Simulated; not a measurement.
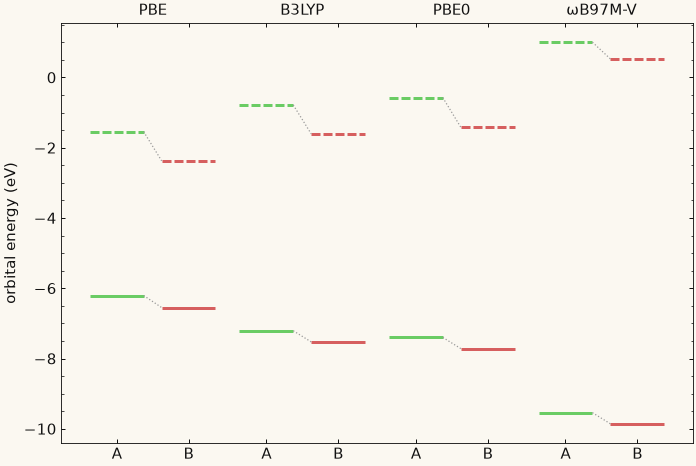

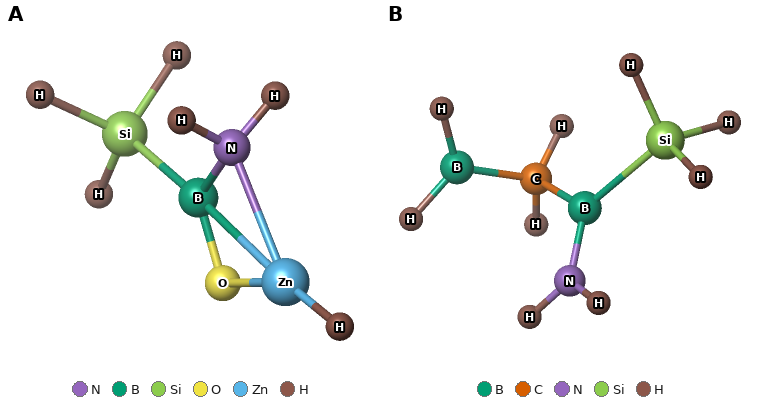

One change: A, ZnBSiNH₆O (SMILES NB([SiH3])[O][ZnH]), becomes B, CH₉B₂NSi (SMILES BCB(N)[SiH3]). ZnHO (bound through O) on B is replaced by CH₄B (bound through C). HOMO (solid) and LUMO (dashed) computed in def2-TZVPP at PBE0-D4/def2-TZVP geometries, both minima by their frequencies, gas phase. Empty levels above zero depend strongly on the basis.

Q: What does the change do to HOMO and LUMO?

A: PBE: the HOMO falls by 0.34 eV, the LUMO falls by 0.83 eV, and the separation goes from 4.66 to 4.18 eV. B3LYP: the HOMO falls by 0.32 eV, the LUMO falls by 0.82 eV, and the separation goes from 6.43 to 5.92 eV. PBE0: the HOMO falls by 0.32 eV, the LUMO falls by 0.84 eV, and the separation goes from 6.82 to 6.30 eV. ωB97M-V: the HOMO falls by 0.32 eV, the LUMO falls by 0.48 eV, and the separation goes from 10.54 to 10.39 eV.

Q: Do the functionals agree on the effect?

A: They agree on the direction for both levels; the HOMO shift lies between −0.34 and −0.32 eV and the LUMO shift between −0.84 and −0.48 eV, while the separations themselves differ by up to 6.2 eV between functionals.

Known limits of this run: one conformer of each flexible molecule.
